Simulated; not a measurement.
**Molecular dynamics of CH$_{3}$BO$_{2}$Zn**

System: CH$_{3}$BO$_{2}$Zn, SMILES O[B]1O[CH2][Zn]1.
Method: RKS PBE, rpa/6-31G*.

The geometry comes from this level: PBE0-D4/def2-TZVP.

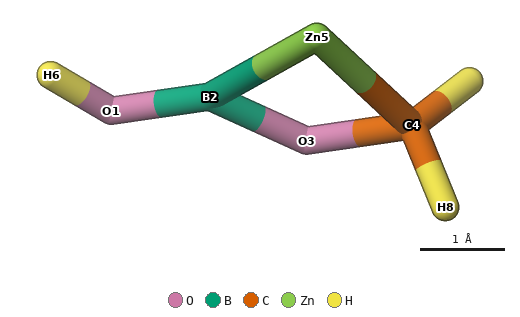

Figure 1. The structure as given in the input (stick view, seen at a tilt; atoms are numbered from 1 in the order of the input). Sticks mark near contacts.

### Input
```yaml
crystal:
  periodic: [false, false, false]
  atoms:
    - {symbol: O, position_ang: [-0.192699, 1.527594, 1.633047]}
    - {symbol: B, position_ang: [-0.126461, 0.839449, 0.478505]}
    - {symbol: O, position_ang: [0.112425, -0.501343, 0.458074]}
    - {symbol: C, position_ang: [0.182929, -1.236990, -0.780367]}
    - {symbol: Zn, position_ang: [-0.187454, 0.599165, -1.631943]}
    - {symbol: H, position_ang: [-0.366812, 2.458990, 1.490259]}
    - {symbol: H, position_ang: [-0.593619, -2.000977, -0.780478]}
    - {symbol: H, position_ang: [1.171701, -1.685887, -0.867096]}
basis:
  gaussian: {orbitals: "6-31G*"}
hamiltonian: {xc: {name: PBE}}
correlation: {method: rpa}
md: {timestep: 0.5 fs, n_steps: 20, ensemble: nve, temperature: 1000, initial_velocities: maxwell_boltzmann, seed: 808}
```

Run as:
```bash
dft run in.yaml --threads 4 --pin off --events-out ev --progress --plain --max-ram 10444MiB
```

### Log
```
Error: forces are implemented only for Hartree–Fock and Kohn–Sham states of molecules, for MP2, coupled cluster and FCI on these and for active spaces without a correction or with SC-NEVPT2: ask for no forces
```

### What the run reported

- outcome: refused by the program
- hardware: 4 threads of Intel Xeon, 15 GiB of memory available, shared host

The program refused the input: “forces are implemented only for Hartree–Fock and Kohn–Sham states of molecules, for MP2, coupled cluster and FCI on these and for active spaces without a correction or with SC-NEVPT2: ask for no forces”

The run behind this (8 atoms in its input) lasted 0.05 s of wall time on 4 threads of Intel Xeon Platinum 8488C. The machine was shared with other jobs. The program was a development build.
